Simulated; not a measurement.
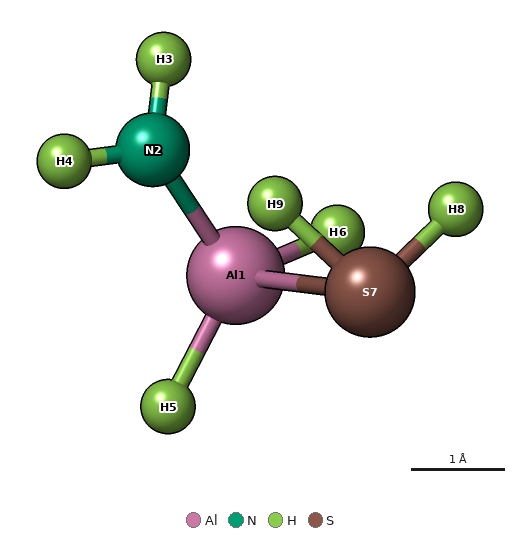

The input geometry (ball-and-stick view, seen at a tilt; atoms are numbered from 1 in the order of the input). Sticks mark near contacts. Bond lengths as drawn: Al–H 1.59 Å, Al–N 1.84 Å, Al–S 2.63 Å, H–N 1.02 Å and H–S 1.35 to 1.40 Å.

# Molecular dynamics, with input and output: AlNH$_{6}$S (part 1 of 5)

System: AlNH$_{6}$S.
Method: RKS PBE0/def2-SVP.

It belongs to a series of runs on one base structure; here: dynamics from the highest image of the converged band. Figures and captions count atoms from 1; the log counts them from 0 in places.

## Input file
```yaml
crystal:
  periodic: [false, false, false]
  atoms:
    - { symbol: Al, position_ang: [-0.017135, 0.13348, 0.237927] }
    - { symbol: "N", position_ang: [-0.021246, -0.036515, 2.071298] }
    - { symbol: H, position_ang: [-0.816605, -0.431676, 2.566178] }
    - { symbol: H, position_ang: [0.824018, -0.28143, 2.581142] }
    - { symbol: H, position_ang: [1.410254, 0.069844, -0.460739] }
    - { symbol: H, position_ang: [-1.395938, -0.199012, -0.488089] }
    - { symbol: S, position_ang: [-0.278061, 2.711124, 0.671712] }
    - { symbol: H, position_ang: [-1.628585, 2.675834, 0.676042] }
    - { symbol: H, position_ang: [-0.188101, 1.875647, 1.79133] }
basis:
  gaussian: { orbitals: def2-SVP }
hamiltonian:
  xc: pbe0
md:
  timestep: 0.5
  n_steps: 200
  ensemble: nve
  temperature: 100.0
  initial_velocities: maxwell_boltzmann
  seed: 8693
```

Hardware: 1 thread of Intel Xeon @ 2.50GHz (Skylake/Cascade Lake), 32 GiB of memory available, shared host.

Launch command:
```bash
dft run input.yaml --threads 1 --pin off --max-ram 2048MiB --backend cpu --events-out ev --progress --plain --runs-dir out
```

## The program's output
```
Engine: dft, x86_64-unknown-linux-gnu
Functional definition: PBE0
  parameter a = 0.25
  parameter kappa = 0.804
  parameter beta = 0.06672455060314922
  exchange = (1 - a)*pbe_x(kappa = kappa, mu = beta*pi^2/3) + a*exact_x
  correlation = pbe_c(beta = beta)
830 factors; integrals over basis functions are off by at most 4.6e-4 eV
mean field evaluation 1: about -18999.7319 eV, gradient 5.2e1 eV
mean field evaluation 2: about -18989.0224 eV, gradient 8.1e1 eV
mean field evaluation 4: about -19005.3328 eV, gradient 2.5e0 eV
mean field evaluation 8: about -19005.3622 eV, gradient 5.4e-2 eV
mean field evaluation 16: about -19005.3623 eV, gradient 2.9e-5 eV
mean field -19005.36225293 eV, -698.4341804979 hartree, gradient 2.9e-5 eV, S^2 0.000000; 0 other end points of the search recorded, 0 dependent functions left out
the calculation of the forces begins
reference -19005.36228136 eV, -698.4341815428 hartree; 21, 21 occupied and 59, 59 virtual orbitals, 830 factors
md step     0: t =     0.00 fs  T =   100.0 K  F+E_penalty+E_count = -19005.36225293 eV  E_kin = 0.090482 eV  conserved = -19005.27177093 eV  (25 SCF iters)
these checks for a lower state are left out or cut short: starts, cluster_reference, orbital_swaps, neighbouring_geometries, increment
830 factors; integrals over basis functions are off by at most 4.6e-4 eV
mean field -19005.36068068 eV, -698.4341227190 hartree, gradient 2.3e-5 eV, S^2 0.000000; 0 other end points of the search recorded, 0 dependent functions left out
the calculation of the forces begins
reference -19005.36070915 eV, -698.4341237652 hartree; 21, 21 occupied and 59, 59 virtual orbitals, 830 factors
md step     1: t =     0.50 fs  T =    98.3 K  F+E_penalty+E_count = -19005.36068068 eV  E_kin = 0.088948 eV  conserved = -19005.27173244 eV  (23 SCF iters)
[... from here on the SCF iterations and repeated set-up lines of each step are left out, up to the last step ...]
md step     2: t =     1.00 fs  T =    93.8 K  F+E_penalty+E_count = -19005.35652250 eV  E_kin = 0.084882 eV  conserved = -19005.27164099 eV  (23 SCF iters)
md step     3: t =     1.50 fs  T =    88.0 K  F+E_penalty+E_count = -19005.35120019 eV  E_kin = 0.079665 eV  conserved = -19005.27153568 eV  (23 SCF iters)
md step     4: t =     2.00 fs  T =    82.8 K  F+E_penalty+E_count = -19005.34636388 eV  E_kin = 0.074908 eV  conserved = -19005.27145616 eV  (23 SCF iters)
md step     5: t =     2.50 fs  T =    79.4 K  F+E_penalty+E_count = -19005.34326537 eV  E_kin = 0.071836 eV  conserved = -19005.27142979 eV  (23 SCF iters)
md step     6: t =     3.00 fs  T =    78.3 K  F+E_penalty+E_count = -19005.34232248 eV  E_kin = 0.070858 eV  conserved = -19005.27146456 eV  (21 SCF iters)
md step     7: t =     3.50 fs  T =    79.0 K  F+E_penalty+E_count = -19005.34299363 eV  E_kin = 0.071447 eV  conserved = -19005.27154635 eV  (23 SCF iters)
md step     8: t =     4.00 fs  T =    80.0 K  F+E_penalty+E_count = -19005.34399758 eV  E_kin = 0.072354 eV  conserved = -19005.27164398 eV  (23 SCF iters)
md step     9: t =     4.50 fs  T =    79.7 K  F+E_penalty+E_count = -19005.34381661 eV  E_kin = 0.072100 eV  conserved = -19005.27171642 eV  (24 SCF iters)
md step    10: t =     5.00 fs  T =    76.9 K  F+E_penalty+E_count = -19005.34133918 eV  E_kin = 0.069611 eV  conserved = -19005.27172855 eV  (24 SCF iters)
md step    11: t =     5.50 fs  T =    71.5 K  F+E_penalty+E_count = -19005.33640014 eV  E_kin = 0.064732 eV  conserved = -19005.27166838 eV  (23 SCF iters)
md step    12: t =     6.00 fs  T =    64.5 K  F+E_penalty+E_count = -19005.32995226 eV  E_kin = 0.058394 eV  conserved = -19005.27155826 eV  (23 SCF iters)
md step    13: t =     6.50 fs  T =    57.8 K  F+E_penalty+E_count = -19005.32370772 eV  E_kin = 0.052258 eV  conserved = -19005.27144945 eV  (22 SCF iters)
md step    14: t =     7.00 fs  T =    53.0 K  F+E_penalty+E_count = -19005.31934642 eV  E_kin = 0.047949 eV  conserved = -19005.27139703 eV  (23 SCF iters)
md step    15: t =     7.50 fs  T =    51.1 K  F+E_penalty+E_count = -19005.31767647 eV  E_kin = 0.046249 eV  conserved = -19005.27142797 eV  (23 SCF iters)
md step    16: t =     8.00 fs  T =    51.6 K  F+E_penalty+E_count = -19005.31822541 eV  E_kin = 0.046701 eV  conserved = -19005.27152446 eV  (22 SCF iters)
md step    17: t =     8.50 fs  T =    52.9 K  F+E_penalty+E_count = -19005.31950877 eV  E_kin = 0.047873 eV  conserved = -19005.27163544 eV  (23 SCF iters)
md step    18: t =     9.00 fs  T =    53.2 K  F+E_penalty+E_count = -19005.31980605 eV  E_kin = 0.048099 eV  conserved = -19005.27170708 eV  (23 SCF iters)
md step    19: t =     9.50 fs  T =    51.1 K  F+E_penalty+E_count = -19005.31798942 eV  E_kin = 0.046279 eV  conserved = -19005.27171033 eV  (23 SCF iters)
md step    20: t =    10.00 fs  T =    46.8 K  F+E_penalty+E_count = -19005.31398475 eV  E_kin = 0.042335 eV  conserved = -19005.27165007 eV  (22 SCF iters)
md step    21: t =    10.50 fs  T =    41.1 K  F+E_penalty+E_count = -19005.30871144 eV  E_kin = 0.037155 eV  conserved = -19005.27155658 eV  (26 SCF iters)
md step    22: t =    11.00 fs  T =    35.5 K  F+E_penalty+E_count = -19005.30361920 eV  E_kin = 0.032150 eV  conserved = -19005.27146931 eV  (23 SCF iters)
md step    23: t =    11.50 fs  T =    31.7 K  F+E_penalty+E_count = -19005.30007248 eV  E_kin = 0.028651 eV  conserved = -19005.27142124 eV  (22 SCF iters)
md step    24: t =    12.00 fs  T =    30.3 K  F+E_penalty+E_count = -19005.29882561 eV  E_kin = 0.027396 eV  conserved = -19005.27142955 eV  (22 SCF iters)
md step    25: t =    12.50 fs  T =    31.2 K  F+E_penalty+E_count = -19005.29974947 eV  E_kin = 0.028258 eV  conserved = -19005.27149099 eV  (22 SCF iters)
md step    26: t =    13.00 fs  T =    33.5 K  F+E_penalty+E_count = -19005.30188233 eV  E_kin = 0.030299 eV  conserved = -19005.27158299 eV  (23 SCF iters)
md step    27: t =    13.50 fs  T =    35.5 K  F+E_penalty+E_count = -19005.30379159 eV  E_kin = 0.032122 eV  conserved = -19005.27166916 eV  (23 SCF iters)
md step    28: t =    14.00 fs  T =    35.9 K  F+E_penalty+E_count = -19005.30415019 eV  E_kin = 0.032439 eV  conserved = -19005.27171090 eV  (23 SCF iters)
md step    29: t =    14.50 fs  T =    33.9 K  F+E_penalty+E_count = -19005.30233788 eV  E_kin = 0.030654 eV  conserved = -19005.27168384 eV  (23 SCF iters)
md step    30: t =    15.00 fs  T =    30.1 K  F+E_penalty+E_count = -19005.29880920 eV  E_kin = 0.027216 eV  conserved = -19005.27159276 eV  (23 SCF iters)
md step    31: t =    15.50 fs  T =    26.0 K  F+E_penalty+E_count = -19005.29499806 eV  E_kin = 0.023521 eV  conserved = -19005.27147683 eV  (22 SCF iters)
md step    32: t =    16.00 fs  T =    23.6 K  F+E_penalty+E_count = -19005.29270517 eV  E_kin = 0.021312 eV  conserved = -19005.27139319 eV  (23 SCF iters)
md step    33: t =    16.50 fs  T =    24.1 K  F+E_penalty+E_count = -19005.29321842 eV  E_kin = 0.021832 eV  conserved = -19005.27138689 eV  (23 SCF iters)
md step    34: t =    17.00 fs  T =    27.8 K  F+E_penalty+E_count = -19005.29663217 eV  E_kin = 0.025170 eV  conserved = -19005.27146258 eV  (23 SCF iters)
md step    35: t =    17.50 fs  T =    33.4 K  F+E_penalty+E_count = -19005.30177506 eV  E_kin = 0.030193 eV  conserved = -19005.27158192 eV  (23 SCF iters)
md step    36: t =    18.00 fs  T =    38.8 K  F+E_penalty+E_count = -19005.30679202 eV  E_kin = 0.035105 eV  conserved = -19005.27168679 eV  (23 SCF iters)
md step    37: t =    18.50 fs  T =    42.3 K  F+E_penalty+E_count = -19005.31003500 eV  E_kin = 0.038304 eV  conserved = -19005.27173134 eV  (23 SCF iters)
md step    38: t =    19.00 fs  T =    43.2 K  F+E_penalty+E_count = -19005.31077778 eV  E_kin = 0.039076 eV  conserved = -19005.27170214 eV  (23 SCF iters)
md step    39: t =    19.50 fs  T =    41.8 K  F+E_penalty+E_count = -19005.30944001 eV  E_kin = 0.037822 eV  conserved = -19005.27161836 eV  (23 SCF iters)
md step    40: t =    20.00 fs  T =    39.5 K  F+E_penalty+E_count = -19005.30730353 eV  E_kin = 0.035785 eV  conserved = -19005.27151818 eV  (22 SCF iters)
md step    41: t =    20.50 fs  T =    38.1 K  F+E_penalty+E_count = -19005.30592174 eV  E_kin = 0.034480 eV  conserved = -19005.27144173 eV  (23 SCF iters)
md step    42: t =    21.00 fs  T =    38.8 K  F+E_penalty+E_count = -19005.30648770 eV  E_kin = 0.035070 eV  conserved = -19005.27141744 eV  (22 SCF iters)
md step    43: t =    21.50 fs  T =    41.9 K  F+E_penalty+E_count = -19005.30937943 eV  E_kin = 0.037925 eV  conserved = -19005.27145469 eV  (22 SCF iters)
md step    44: t =    22.00 fs  T =    46.9 K  F+E_penalty+E_count = -19005.31401097 eV  E_kin = 0.042470 eV  conserved = -19005.27154113 eV  (26 SCF iters)
md step    45: t =    22.50 fs  T =    52.4 K  F+E_penalty+E_count = -19005.31903070 eV  E_kin = 0.047385 eV  conserved = -19005.27164554 eV  (23 SCF iters)
md step    46: t =    23.00 fs  T =    56.5 K  F+E_penalty+E_count = -19005.32281853 eV  E_kin = 0.051092 eV  conserved = -19005.27172640 eV  (24 SCF iters)
md step    47: t =    23.50 fs  T =    57.9 K  F+E_penalty+E_count = -19005.32413811 eV  E_kin = 0.052391 eV  conserved = -19005.27174678 eV  (24 SCF iters)
md step    48: t =    24.00 fs  T =    56.4 K  F+E_penalty+E_count = -19005.32270485 eV  E_kin = 0.051013 eV  conserved = -19005.27169223 eV  (24 SCF iters)
md step    49: t =    24.50 fs  T =    52.8 K  F+E_penalty+E_count = -19005.31939427 eV  E_kin = 0.047811 eV  conserved = -19005.27158299 eV  (24 SCF iters)
md step    50: t =    25.00 fs  T =    49.1 K  F+E_penalty+E_count = -19005.31591387 eV  E_kin = 0.044444 eV  conserved = -19005.27146965 eV  (23 SCF iters)
md step    51: t =    25.50 fs  T =    47.1 K  F+E_penalty+E_count = -19005.31401937 eV  E_kin = 0.042611 eV  conserved = -19005.27140863 eV  (23 SCF iters)
md step    52: t =    26.00 fs  T =    47.8 K  F+E_penalty+E_count = -19005.31465261 eV  E_kin = 0.043223 eV  conserved = -19005.27142993 eV  (23 SCF iters)
md step    53: t =    26.50 fs  T =    50.8 K  F+E_penalty+E_count = -19005.31748515 eV  E_kin = 0.045966 eV  conserved = -19005.27151921 eV  (22 SCF iters)
md step    54: t =    27.00 fs  T =    54.7 K  F+E_penalty+E_count = -19005.32113344 eV  E_kin = 0.049505 eV  conserved = -19005.27162814 eV  (23 SCF iters)
md step    55: t =    27.50 fs  T =    57.7 K  F+E_penalty+E_count = -19005.32389818 eV  E_kin = 0.052195 eV  conserved = -19005.27170269 eV  (23 SCF iters)
md step    56: t =    28.00 fs  T =    58.4 K  F+E_penalty+E_count = -19005.32459307 eV  E_kin = 0.052881 eV  conserved = -19005.27171175 eV  (23 SCF iters)
md step    57: t =    28.50 fs  T =    56.8 K  F+E_penalty+E_count = -19005.32303798 eV  E_kin = 0.051380 eV  conserved = -19005.27165763 eV  (23 SCF iters)
md step    58: t =    29.00 fs  T =    53.6 K  F+E_penalty+E_count = -19005.32004400 eV  E_kin = 0.048476 eV  conserved = -19005.27156815 eV  (23 SCF iters)
md step    59: t =    29.50 fs  T =    50.3 K  F+E_penalty+E_count = -19005.31698875 eV  E_kin = 0.045507 eV  conserved = -19005.27148166 eV  (23 SCF iters)
md step    60: t =    30.00 fs  T =    48.4 K  F+E_penalty+E_count = -19005.31521622 eV  E_kin = 0.043784 eV  conserved = -19005.27143180 eV  (23 SCF iters)
md step    61: t =    30.50 fs  T =    48.7 K  F+E_penalty+E_count = -19005.31550339 eV  E_kin = 0.044066 eV  conserved = -19005.27143716 eV  (23 SCF iters)
md step    62: t =    31.00 fs  T =    51.1 K  F+E_penalty+E_count = -19005.31776327 eV  E_kin = 0.046267 eV  conserved = -19005.27149631 eV  (22 SCF iters)
md step    63: t =    31.50 fs  T =    54.7 K  F+E_penalty+E_count = -19005.32106779 eV  E_kin = 0.049480 eV  conserved = -19005.27158797 eV  (23 SCF iters)
md step    64: t =    32.00 fs  T =    57.8 K  F+E_penalty+E_count = -19005.32398818 eV  E_kin = 0.052312 eV  conserved = -19005.27167624 eV  (23 SCF iters)
md step    65: t =    32.50 fs  T =    59.1 K  F+E_penalty+E_count = -19005.32516200 eV  E_kin = 0.053440 eV  conserved = -19005.27172225 eV  (23 SCF iters)
md step    66: t =    33.00 fs  T =    57.7 K  F+E_penalty+E_count = -19005.32389747 eV  E_kin = 0.052197 eV  conserved = -19005.27170066 eV  (23 SCF iters)
md step    67: t =    33.50 fs  T =    54.1 K  F+E_penalty+E_count = -19005.32055583 eV  E_kin = 0.048941 eV  conserved = -19005.27161527 eV  (26 SCF iters)
md step    68: t =    34.00 fs  T =    49.7 K  F+E_penalty+E_count = -19005.31647733 eV  E_kin = 0.044974 eV  conserved = -19005.27150325 eV  (23 SCF iters)
md step    69: t =    34.50 fs  T =    46.4 K  F+E_penalty+E_count = -19005.31339918 eV  E_kin = 0.041979 eV  conserved = -19005.27141996 eV  (23 SCF iters)
md step    70: t =    35.00 fs  T =    45.5 K  F+E_penalty+E_count = -19005.31260605 eV  E_kin = 0.041197 eV  conserved = -19005.27140898 eV  (23 SCF iters)
md step    71: t =    35.50 fs  T =    47.3 K  F+E_penalty+E_count = -19005.31426763 eV  E_kin = 0.042792 eV  conserved = -19005.27147584 eV  (23 SCF iters)
md step    72: t =    36.00 fs  T =    50.6 K  F+E_penalty+E_count = -19005.31735412 eV  E_kin = 0.045769 eV  conserved = -19005.27158485 eV  (23 SCF iters)
md step    73: t =    36.50 fs  T =    53.6 K  F+E_penalty+E_count = -19005.32017751 eV  E_kin = 0.048497 eV  conserved = -19005.27168098 eV  (23 SCF iters)
md step    74: t =    37.00 fs  T =    54.7 K  F+E_penalty+E_count = -19005.32123404 eV  E_kin = 0.049514 eV  conserved = -19005.27172025 eV  (23 SCF iters)
md step    75: t =    37.50 fs  T =    53.3 K  F+E_penalty+E_count = -19005.31988911 eV  E_kin = 0.048200 eV  conserved = -19005.27168921 eV  (23 SCF iters)
md step    76: t =    38.00 fs  T =    49.7 K  F+E_penalty+E_count = -19005.31660048 eV  E_kin = 0.044995 eV  conserved = -19005.27160571 eV  (23 SCF iters)
md step    77: t =    38.50 fs  T =    45.5 K  F+E_penalty+E_count = -19005.31265351 eV  E_kin = 0.041147 eV  conserved = -19005.27150642 eV  (23 SCF iters)
md step    78: t =    39.00 fs  T =    42.2 K  F+E_penalty+E_count = -19005.30959304 eV  E_kin = 0.038162 eV  conserved = -19005.27143055 eV  (23 SCF iters)
md step    79: t =    39.50 fs  T =    41.1 K  F+E_penalty+E_count = -19005.30860668 eV  E_kin = 0.037200 eV  conserved = -19005.27140619 eV  (22 SCF iters)
md step    80: t =    40.00 fs  T =    42.7 K  F+E_penalty+E_count = -19005.31007677 eV  E_kin = 0.038634 eV  conserved = -19005.27144270 eV  (23 SCF iters)
md step    81: t =    40.50 fs  T =    46.3 K  F+E_penalty+E_count = -19005.31343262 eV  E_kin = 0.041905 eV  conserved = -19005.27152765 eV  (22 SCF iters)
md step    82: t =    41.00 fs  T =    50.5 K  F+E_penalty+E_count = -19005.31734743 eV  E_kin = 0.045717 eV  conserved = -19005.27163017 eV  (23 SCF iters)
md step    83: t =    41.50 fs  T =    53.6 K  F+E_penalty+E_count = -19005.32022887 eV  E_kin = 0.048519 eV  conserved = -19005.27170963 eV  (23 SCF iters)
md step    84: t =    42.00 fs  T =    54.3 K  F+E_penalty+E_count = -19005.32085635 eV  E_kin = 0.049126 eV  conserved = -19005.27173052 eV  (23 SCF iters)
md step    85: t =    42.50 fs  T =    52.2 K  F+E_penalty+E_count = -19005.31892751 eV  E_kin = 0.047248 eV  conserved = -19005.27167961 eV  (23 SCF iters)
md step    86: t =    43.00 fs  T =    48.3 K  F+E_penalty+E_count = -19005.31524956 eV  E_kin = 0.043673 eV  conserved = -19005.27157701 eV  (22 SCF iters)
md step    87: t =    43.50 fs  T =    44.1 K  F+E_penalty+E_count = -19005.31141727 eV  E_kin = 0.039946 eV  conserved = -19005.27147088 eV  (23 SCF iters)
md step    88: t =    44.00 fs  T =    41.6 K  F+E_penalty+E_count = -19005.30906875 eV  E_kin = 0.037655 eV  conserved = -19005.27141394 eV  (23 SCF iters)
md step    89: t =    44.50 fs  T =    41.6 K  F+E_penalty+E_count = -19005.30908105 eV  E_kin = 0.037647 eV  conserved = -19005.27143357 eV  (23 SCF iters)
md step    90: t =    45.00 fs  T =    43.8 K  F+E_penalty+E_count = -19005.31115308 eV  E_kin = 0.039637 eV  conserved = -19005.27151612 eV  (26 SCF iters)
md step    91: t =    45.50 fs  T =    46.9 K  F+E_penalty+E_count = -19005.31401145 eV  E_kin = 0.042395 eV  conserved = -19005.27161627 eV  (21 SCF iters)
md step    92: t =    46.00 fs  T =    49.1 K  F+E_penalty+E_count = -19005.31610037 eV  E_kin = 0.044416 eV  conserved = -19005.27168400 eV  (23 SCF iters)
md step    93: t =    46.50 fs  T =    49.4 K  F+E_penalty+E_count = -19005.31635251 eV  E_kin = 0.044662 eV  conserved = -19005.27169009 eV  (23 SCF iters)
md step    94: t =    47.00 fs  T =    47.5 K  F+E_penalty+E_count = -19005.31465052 eV  E_kin = 0.043014 eV  conserved = -19005.27163629 eV  (23 SCF iters)
md step    95: t =    47.50 fs  T =    44.5 K  F+E_penalty+E_count = -19005.31181398 eV  E_kin = 0.040265 eV  conserved = -19005.27154905 eV  (23 SCF iters)
md step    96: t =    48.00 fs  T =    41.7 K  F+E_penalty+E_count = -19005.30919483 eV  E_kin = 0.037730 eV  conserved = -19005.27146527 eV  (21 SCF iters)
md step    97: t =    48.50 fs  T =    40.5 K  F+E_penalty+E_count = -19005.30810175 eV  E_kin = 0.036684 eV  conserved = -19005.27141738 eV  (21 SCF iters)
md step    98: t =    49.00 fs  T =    41.8 K  F+E_penalty+E_count = -19005.30928561 eV  E_kin = 0.037862 eV  conserved = -19005.27142334 eV  (23 SCF iters)
md step    99: t =    49.50 fs  T =    45.5 K  F+E_penalty+E_count = -19005.31265307 eV  E_kin = 0.041171 eV  conserved = -19005.27148166 eV  (23 SCF iters)
md step   100: t =    50.00 fs  T =    50.5 K  F+E_penalty+E_count = -19005.31729008 eV  E_kin = 0.045718 eV  conserved = -19005.27157169 eV  (23 SCF iters)
md step   101: t =    50.50 fs  T =    55.4 K  F+E_penalty+E_count = -19005.32179187 eV  E_kin = 0.050133 eV  conserved = -19005.27165897 eV  (23 SCF iters)
md step   102: t =    51.00 fs  T =    58.7 K  F+E_penalty+E_count = -19005.32480694 eV  E_kin = 0.053100 eV  conserved = -19005.27170662 eV  (22 SCF iters)
md step   103: t =    51.50 fs  T =    59.6 K  F+E_penalty+E_count = -19005.32561107 eV  E_kin = 0.053920 eV  conserved = -19005.27169095 eV  (22 SCF iters)
md step   104: t =    52.00 fs  T =    58.4 K  F+E_penalty+E_count = -19005.32446539 eV  E_kin = 0.052850 eV  conserved = -19005.27161580 eV  (22 SCF iters)
md step   105: t =    52.50 fs  T =    56.4 K  F+E_penalty+E_count = -19005.32254427 eV  E_kin = 0.051028 eV  conserved = -19005.27151587 eV  (23 SCF iters)
md step   106: t =    53.00 fs  T =    55.2 K  F+E_penalty+E_count = -19005.32139292 eV  E_kin = 0.049950 eV  conserved = -19005.27144250 eV  (23 SCF iters)
md step   107: t =    53.50 fs  T =    56.0 K  F+E_penalty+E_count = -19005.32214137 eV  E_kin = 0.050706 eV  conserved = -19005.27143563 eV  (23 SCF iters)
md step   108: t =    54.00 fs  T =    59.0 K  F+E_penalty+E_count = -19005.32489500 eV  E_kin = 0.053395 eV  conserved = -19005.27150043 eV  (23 SCF iters)
md step   109: t =    54.50 fs  T =    63.1 K  F+E_penalty+E_count = -19005.32865681 eV  E_kin = 0.057053 eV  conserved = -19005.27160380 eV  (23 SCF iters)
```

Timing: the PBE0/def2-SVP dynamics run behind this (9 atoms in its input) took 10 min on one thread of Intel Xeon Platinum 8259CL (Skylake/Cascade Lake). The machine was shared, and the program was a development build.
